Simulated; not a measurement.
# How bonds meet in amorphous TaO₂.₂₉

Amorphous TaO₂.₂₉ at 7.69 g/cm³. 79 atoms were held at 3200 K for 0.7 ps with the machine-learned potential MACE-MP-0b2 and cooled to 300 K within 2.7 ps, a quench that leaves the atoms little time to order. After that cell and atoms were relaxed with PBE.

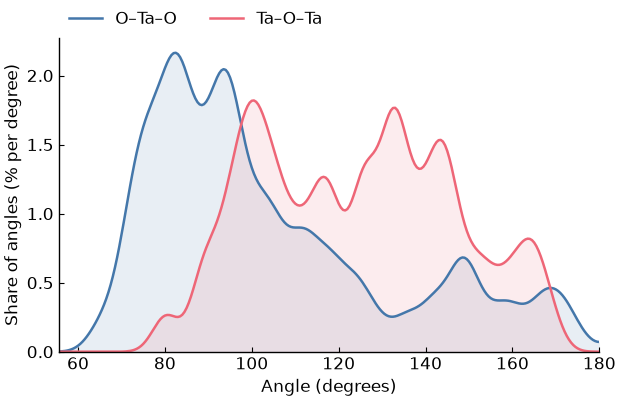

The O–Ta–O angles average 104.4° with a standard deviation of 28.1°; 15 of the 24 Ta atoms have six neighbours, 8 five and 1 four, counted to 2.9 Å. The Ta–O–Ta angles average 124.2° with a standard deviation of 22.7°. The curves are smoothed by 3°.

Values given without a source come from calculations.

Measured cost: 20 min on 4 threads of Arm Neoverse V1, shared host (cell relaxation, PBE, Ta24O55, 79 atoms, k-mesh 1×1×1, cutoff 420 eV).
